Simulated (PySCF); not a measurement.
# MoN₄H₈: NMR shieldings

What do calculations give for the NMR shieldings of MoN₄H₈ (`[NH2][Mo]([NH2])([NH2])[NH2]`)?

Computed with PySCF 2.14.0 and routines of our own; the level stands in each step. Atoms count from 0.

## 1. The system as given

13 atoms, charge 0, multiplicity 1; geometry from: GFN2-xTB.

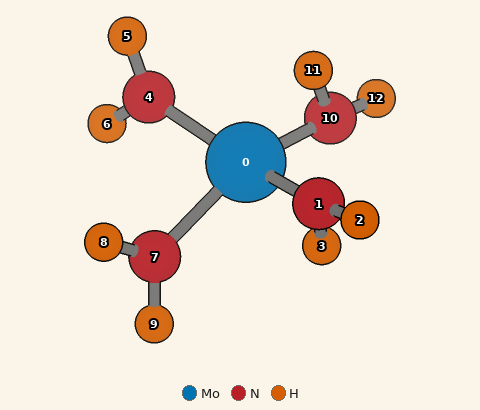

The starting geometry (molybdenum blue, nitrogen red, hydrogen orange); sticks join atoms by distance alone.

## 2. Geometry optimisation at PBE0-D3(BJ)/def2-SVP

Job settings and geometry (Å):

```
{"job": {"xc": "PBE0", "basis": "def2-SVP", "d3": "d3bj", "grid": 1, "maxiter": 30, "shake": 0.03, "kind": "geom"}, "charge": 0, "multiplicity": 1}
Mo     0.004900    -0.171550     0.092160
N     -0.533910    -0.078890     1.856870
H     -0.761590    -0.102690     2.836850
H     -1.333860     0.066660     1.289940
N      1.261950    -0.046650    -1.349350
H      2.199870    -0.380180    -1.449440
H      1.042790     0.439390    -2.194640
N     -0.197340     1.822510    -0.192200
H      0.608790     2.390770    -0.109990
H     -1.033040     2.441860    -0.260200
N     -0.603970    -1.834100    -0.246950
H      0.397490    -1.875010     0.253200
H     -1.021450    -2.724230    -0.504040
```

Command:

```sh
OMP_NUM_THREADS=1 python heavy_run.py task.json out
```

The driver reads the jobs from task.json and runs them one after another.

Standard output:

```text
step   0  E = -291.53119840  max force = 0.088532
step   1  E = -291.56691873  max force = 0.039520
step   2  E = -291.58853043  max force = 0.018271
step   3  E = -291.60568175  max force = 0.026239
step   4  E = -291.62647841  max force = 0.031048
step   5  E = -291.64166838  max force = 0.009847
step   6  E = -291.64711266  max force = 0.020718
step   7  E = -291.65047332  max force = 0.007502
step   8  E = -291.65209869  max force = 0.005802
step   9  E = -291.65326600  max force = 0.003304
step  10  E = -291.65363580  max force = 0.003212
step  11  E = -291.65407369  max force = 0.002991
step  12  E = -291.65425882  max force = 0.003267
step  13  E = -291.65451834  max force = 0.003811
step  14  E = -291.65480756  max force = 0.004440
step  15  E = -291.65507244  max force = 0.003662
step  16  E = -291.65521850  max force = 0.002167
step  17  E = -291.65528119  max force = 0.001273
step  18  E = -291.65532361  max force = 0.001160
step  19  E = -291.65535261  max force = 0.000716
step  20  E = -291.65536212  max force = 0.000362
optimisation converged
```

Wall time 2.6 min (1 thread of Arm Neoverse V2, shared host); peak memory 0.48 GiB.

Relaxation path:

```csv
step,energy from step 0 (eV),largest force component (eV/Å)
0,0.0000,4.5525
1,-0.9720,2.0322
2,-1.5601,0.9395
3,-2.0268,1.3493
4,-2.5927,1.5966
5,-3.0060,0.5064
6,-3.1542,1.0654
7,-3.2456,0.3858
8,-3.2899,0.2984
9,-3.3216,0.1699
10,-3.3317,0.1652
11,-3.3436,0.1538
12,-3.3486,0.1680
13,-3.3557,0.1960
14,-3.3636,0.2283
15,-3.3708,0.1883
16,-3.3748,0.1114
17,-3.3765,0.0655
18,-3.3776,0.0596
19,-3.3784,0.0368
20,-3.3787,0.0186
```

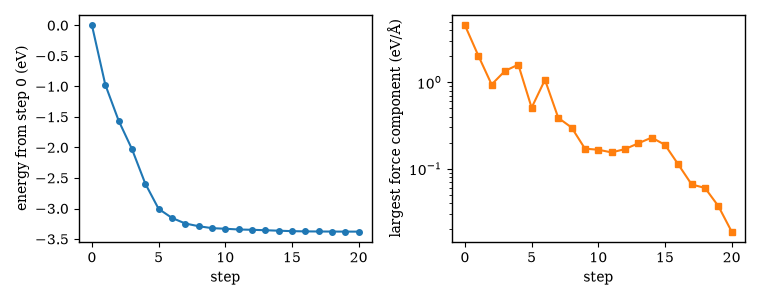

Energy and force, step by step.

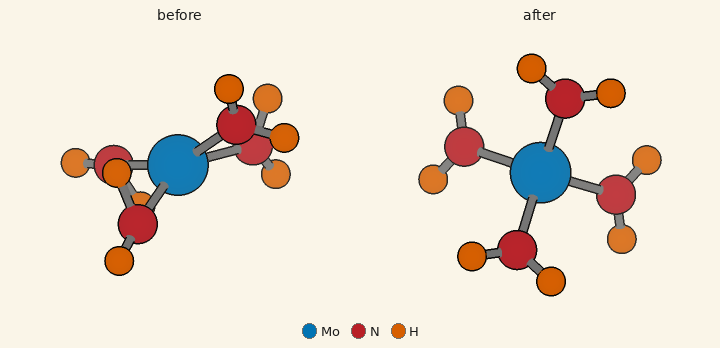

Before and after, at one scale.

Close pairs (by a distance rule), those that changed most:

```csv
bond,before (Å),after (Å),change (Å)
Mo0–H11,1.756,2.634,+0.878
Mo0–H3,1.812,2.636,+0.824
Mo0–N10,1.803,1.922,+0.119
Mo0–N7,2.024,1.921,-0.103
N10–H11,1.120,1.021,-0.099
Mo0–N1,1.847,1.922,+0.074
N7–H8,0.990,1.022,+0.032
N1–H3,0.991,1.022,+0.031
```

The final coordinates are the input of the step that follows.

```csv
at the end point,value
point group (found at 0.08 Å tolerance),D2d
"rotational constants (GHz, main isotopes)","2.921, 2.918, 2.820"
dipole moment (D),0.03
```

## 3. NMR shieldings: PBE0/pcSseg-1 Mo:us-x2c-TZVPall-2c, spin–orbit

Job settings and geometry (Å):

```
{"job": {"kind": "hnmr", "xc": "PBE0", "basis": {"default": "pcSseg-1", "Mo": "us-x2c-TZVPall-2c"}, "rel": "so"}, "charge": 0, "multiplicity": 1}
Mo    -0.002706    -0.005755     0.002505
N      0.050991    -0.098059     1.921434
H      0.716199     0.419585     2.498605
H     -0.737389    -0.381881     2.506246
N      1.806170     0.021931    -0.641978
H      2.560850    -0.544457    -0.250784
H      2.079524     0.336979    -1.574342
N     -0.880066     1.586127    -0.619947
H     -0.437422     2.506016    -0.657924
H     -1.893515     1.706898    -0.656092
N     -0.973106    -1.530767    -0.651265
H     -0.886516    -2.472328    -0.265233
H     -1.372384    -1.596398    -1.589013
```

With the program's defaults for keys left out, this is: PBE0/pcSseg-1 Mo:us-x2c-TZVPall-2c GIAO NMR shielding, X2C with spin-orbit coupling, screened-nuclear two-electron part, Gaussian nuclei, gas phase.

Standard output:

```text
spin-free SCF
coarse grid: 48432 points
cycle   1  E = -4270.0504829893  dE =  1.170e+00  |g| = 2.503e+00  |ddm| = 8.832e+00
cycle   2  E = -4257.0036256237  dE =  1.305e+01  |g| = 9.346e+00  |ddm| = 8.843e+00
cycle   3  E = -4268.9273017776  dE = -1.192e+01  |g| = 4.077e+00  |ddm| = 4.124e+00
cycle   4  E = -4271.2863927563  dE = -2.359e+00  |g| = 1.864e+00  |ddm| = 1.212e+00
cycle   5  E = -4271.7842902172  dE = -4.979e-01  |g| = 7.070e-01  |ddm| = 6.183e-01
cycle   6  E = -4271.8822360526  dE = -9.795e-02  |g| = 1.400e-01  |ddm| = 3.680e-01
cycle   7  E = -4271.8844033030  dE = -2.167e-03  |g| = 9.348e-02  |ddm| = 2.076e-01
cycle   8  E = -4271.8862661704  dE = -1.863e-03  |g| = 2.564e-02  |ddm| = 7.737e-02
cycle   9  E = -4271.8864128202  dE = -1.466e-04  |g| = 3.793e-03  |ddm| = 2.107e-02
cycle  10  E = -4271.8864162510  dE = -3.431e-06  |g| = 4.022e-04  |ddm| = 3.783e-03
final grid: 101352 points
cycle  11  E = -4271.8858494888  dE = -1.114e-07  |g| = 9.051e-04  |ddm| = 1.171e-03
cycle  12  E = -4271.8858488858  dE =  6.029e-07  |g| = 2.014e-03  |ddm| = 1.856e-03
cycle  13  E = -4271.8858496080  dE = -7.222e-07  |g| = 1.264e-04  |ddm| = 1.353e-03
cycle  14  E = -4271.8858496081  dE = -1.228e-10  |g| = 1.194e-04  |ddm| = 1.415e-04
cycle  15  E = -4271.8858496112  dE = -3.037e-09  |g| = 9.253e-06  |ddm| = 7.570e-05
converged SCF energy = -4271.8858496112
two-component SCF
cycle   1  E = -4271.6685679260  dE = -4.272e+03  |FDS-SDF| = 2.151e+01
cycle   2  E = -4272.1487702234  dE = -4.802e-01  |FDS-SDF| = 1.770e-01
cycle   3  E = -4272.1490312524  dE = -2.610e-04  |FDS-SDF| = 6.403e-03
cycle   4  E = -4272.1490660649  dE = -3.481e-05  |FDS-SDF| = 4.317e-03
cycle   5  E = -4272.1490768301  dE = -1.077e-05  |FDS-SDF| = 3.037e-03
cycle   6  E = -4272.1490872845  dE = -1.045e-05  |FDS-SDF| = 1.979e-03
cycle   7  E = -4272.1490935528  dE = -6.268e-06  |FDS-SDF| = 5.849e-04
cycle   8  E = -4272.1490943607  dE = -8.078e-07  |FDS-SDF| = 2.789e-04
cycle   9  E = -4272.1490944580  dE = -9.731e-08  |FDS-SDF| = 1.405e-04
cycle  10  E = -4272.1490944988  dE = -4.078e-08  |FDS-SDF| = 5.176e-05
cycle  11  E = -4272.1490945067  dE = -7.908e-09  |FDS-SDF| = 3.540e-05
converged, E = -4272.1490945067

Field gradients (au) and densities at the nuclei (bohr^-3)
atom        Vxx        Vyy        Vzz        centre      nuclear mean
  0 Mo    -1.2319    -1.2518     2.4838      81964.104      81756.111
  1 N      0.0593     0.5293    -0.5886        185.794        185.794
  2 H     -0.1700    -0.2226     0.3927          0.369          0.369
  3 H     -0.1698    -0.2223     0.3920          0.369          0.369
  4 N      0.0586     0.5294    -0.5880        185.793        185.792
  5 H     -0.1701    -0.2227     0.3929          0.369          0.369
  6 H     -0.1702    -0.2227     0.3930          0.369          0.369
  7 N      0.0588     0.5297    -0.5885        185.793        185.792
  8 H     -0.1701    -0.2226     0.3927          0.369          0.369
  9 H     -0.1704    -0.2230     0.3934          0.369          0.369
 10 N      0.0598     0.5301    -0.5899        185.793        185.793
 11 H     -0.1703    -0.2230     0.3934          0.369          0.369
 12 H     -0.1703    -0.2230     0.3933          0.369          0.369
without picture change
  0 Mo                           2.4245                    146254.507

Core orbital energies (eV)
atom   shell        mean    spread
  0 Mo 1s       -19871.356   0.000
  0 Mo 2s        -2826.637   0.000
  0 Mo 3s         -490.136   0.000
  0 Mo 4s          -68.957   0.000
  0 Mo 2p1/2     -2598.024   0.000
  0 Mo 2p3/2     -2491.662   0.147
  0 Mo 3p1/2      -402.851   0.000
  0 Mo 3p3/2      -385.084   0.363
  0 Mo 4p1/2       -43.607   0.000
  0 Mo 4p3/2       -40.988   0.469
  0 Mo 3d3/2      -230.960   0.298
  0 Mo 3d5/2      -227.665   0.402

vertical triplet (scalar unrestricted SCF): 0.821 eV

Shielding tensors (ppm)
atom      isotropic    diamagn.    paramagn.     s11        s22        s33       span
  0 Mo    -3399.13     3774.78    -7173.90   -4939.30   -2631.02   -2627.06    2312.24
  1 N       104.27      321.39     -217.12    -135.28     183.08     265.02     400.30
  2 H        25.36       30.73       -5.36      22.82      25.42      27.84       5.02
  3 H        25.34       30.71       -5.37      22.61      25.47      27.94       5.33
  4 N       103.26      321.41     -218.15    -137.67     181.92     265.53     403.20
  5 H        25.29       30.73       -5.44      22.68      25.35      27.84       5.17
  6 H        25.31       30.74       -5.43      22.70      25.36      27.86       5.16
  7 N       103.75      321.43     -217.69    -137.01     182.88     265.37     402.38
  8 H        25.33       30.73       -5.40      22.81      25.36      27.82       5.01
  9 H        25.30       30.74       -5.44      22.62      25.40      27.89       5.27
 10 N       104.53      321.43     -216.89    -135.03     183.66     264.97     400.00
 11 H        25.36       30.73       -5.37      22.75      25.44      27.88       5.13
 12 H        25.37       30.73       -5.36      22.77      25.47      27.86       5.09
```

It took 2.6 min on 1 thread of Arm Neoverse V2, shared host; peak memory 1.3 GiB.

It converged, yet the result is unsound: the reference is near a triplet instability, so Fermi-contact and spin-dipole terms are unreliable.

## 4. NMR shieldings: PBE0/pcSseg-1 Mo:us-x2c-TZVPall-2c, spin-free

The job, as its differences from that of step 3:

```diff
@@ -1,2 +1,2 @@
-{"job": {"kind": "hnmr", "xc": "PBE0", "basis": {"default": "pcSseg-1", "Mo": "us-x2c-TZVPall-2c"}, "rel": "so"}, "charge": 0, "multiplicity": 1}
+{"job": {"kind": "hnmr", "xc": "PBE0", "basis": {"default": "pcSseg-1", "Mo": "us-x2c-TZVPall-2c"}, "rel": "sf"}, "charge": 0, "multiplicity": 1}
 Mo    -0.002706    -0.005755     0.002505
```

Level: PBE0/pcSseg-1 Mo:us-x2c-TZVPall-2c GIAO NMR shielding, spin-free X2C, Gaussian nuclei, gas phase.

Standard output:

```text
spin-free SCF
coarse grid: 48432 points
cycle   1  E = -4270.0504829893  dE =  1.170e+00  |g| = 2.503e+00  |ddm| = 8.832e+00
cycle   2  E = -4257.0036256237  dE =  1.305e+01  |g| = 9.346e+00  |ddm| = 8.843e+00
cycle   3  E = -4268.9273017776  dE = -1.192e+01  |g| = 4.077e+00  |ddm| = 4.124e+00
cycle   4  E = -4271.2863927563  dE = -2.359e+00  |g| = 1.864e+00  |ddm| = 1.212e+00
cycle   5  E = -4271.7842902172  dE = -4.979e-01  |g| = 7.070e-01  |ddm| = 6.183e-01
cycle   6  E = -4271.8822360526  dE = -9.795e-02  |g| = 1.400e-01  |ddm| = 3.680e-01
cycle   7  E = -4271.8844033030  dE = -2.167e-03  |g| = 9.348e-02  |ddm| = 2.076e-01
cycle   8  E = -4271.8862661704  dE = -1.863e-03  |g| = 2.564e-02  |ddm| = 7.737e-02
cycle   9  E = -4271.8864128202  dE = -1.466e-04  |g| = 3.793e-03  |ddm| = 2.107e-02
cycle  10  E = -4271.8864162510  dE = -3.431e-06  |g| = 4.022e-04  |ddm| = 3.783e-03
final grid: 101352 points
cycle  11  E = -4271.8858494888  dE = -1.114e-07  |g| = 9.051e-04  |ddm| = 1.171e-03
cycle  12  E = -4271.8858488858  dE =  6.029e-07  |g| = 2.014e-03  |ddm| = 1.856e-03
cycle  13  E = -4271.8858496080  dE = -7.222e-07  |g| = 1.264e-04  |ddm| = 1.353e-03
cycle  14  E = -4271.8858496081  dE = -1.228e-10  |g| = 1.194e-04  |ddm| = 1.415e-04
cycle  15  E = -4271.8858496112  dE = -3.037e-09  |g| = 9.253e-06  |ddm| = 7.570e-05
converged SCF energy = -4271.8858496112
check of the scalar solution
cycle   1  E = -4271.8858496112  dE = -4.272e+03  |FDS-SDF| = 2.700e+00
cycle   2  E = -4271.8863674880  dE = -5.179e-04  |FDS-SDF| = 2.437e-03
cycle   3  E = -4271.8863674886  dE = -5.102e-10  |FDS-SDF| = 3.976e-05
converged, E = -4271.8863674886

Field gradients (au) and densities at the nuclei (bohr^-3)
atom        Vxx        Vyy        Vzz        centre      nuclear mean
  0 Mo    -1.2328    -1.2527     2.4855      81940.480      81732.488
  1 N      0.0591     0.5293    -0.5884        185.794        185.794
  2 H     -0.1701    -0.2226     0.3927          0.369          0.369
  3 H     -0.1698    -0.2222     0.3920          0.369          0.369
  4 N      0.0584     0.5294    -0.5878        185.793        185.792
  5 H     -0.1701    -0.2227     0.3928          0.369          0.369
  6 H     -0.1702    -0.2227     0.3930          0.369          0.369
  7 N      0.0586     0.5296    -0.5883        185.793        185.792
  8 H     -0.1700    -0.2226     0.3927          0.369          0.369
  9 H     -0.1704    -0.2230     0.3934          0.369          0.369
 10 N      0.0597     0.5300    -0.5897        185.793        185.793
 11 H     -0.1703    -0.2230     0.3934          0.369          0.369
 12 H     -0.1703    -0.2230     0.3933          0.369          0.369
without picture change
  0 Mo                           2.4273                    146257.226

Core orbital energies (eV)
atom   shell        mean    spread
  0 Mo 1s       -19871.942   0.000
  0 Mo 2s        -2826.754   0.000
  0 Mo 3s         -490.164   0.000
  0 Mo 4s          -68.964   0.000
  0 Mo 2p        -2526.255   0.217
  0 Mo 3p         -390.869   0.546
  0 Mo 4p          -41.841   0.781
  0 Mo 3d         -228.994   0.445

Shielding tensors (ppm)
atom      isotropic    diamagn.    paramagn.     s11        s22        s33       span
  0 Mo    -3757.33     4022.95    -7780.28   -5311.11   -2982.48   -2978.41    2332.69
  1 N        96.51      321.50     -224.99    -121.88     181.42     229.98     351.86
  2 H        25.74       30.73       -4.99      24.27      24.98      27.99       3.72
  3 H        25.75       30.72       -4.97      24.21      24.99      28.05       3.83
  4 N        95.35      321.52     -226.17    -124.25     180.32     229.98     354.24
  5 H        25.69       30.74       -5.05      24.17      24.93      27.96       3.80
  6 H        25.69       30.75       -5.05      24.15      24.96      27.97       3.82
  7 N        95.96      321.54     -225.58    -123.53     181.26     230.15     353.68
  8 H        25.71       30.74       -5.03      24.19      24.97      27.96       3.77
  9 H        25.72       30.75       -5.03      24.16      24.99      28.00       3.83
 10 N        96.85      321.53     -224.69    -121.57     181.83     230.28     351.85
 11 H        25.75       30.73       -4.98      24.25      25.00      28.01       3.76
 12 H        25.76       30.74       -4.98      24.26      25.03      28.00       3.74
```

It took 41 s on 1 thread of Arm Neoverse V2, shared host; peak memory 1.2 GiB.

## 5. Results

| quantity | value |
| --- | --- |
| point group | D2d |
| rotational constants (main isotopes) | 2.92, 2.92, 2.82 GHz |
| shieldings (step 4, PBE0/pcSseg-1 Mo:us-x2c-TZVPall-2c, spin-free) | Mo0 -3757.3, N1 96.5, N4 95.4, N7 96.0, N10 96.8 ppm |
| runs | 0 failed, 1 ended on unsound input |

What this shows: The start was shaken at random, so part of the energy gained undoes that. Relaxing lowered the energy by 3.379 eV in 20 steps; the close pair that moved most is Mo0–H11, from 1.756 to 2.634 Å. No frequency check was run at this level, so the end point may be a saddle. In step 4, Mo0 has the widest tensor, 2333 ppm.
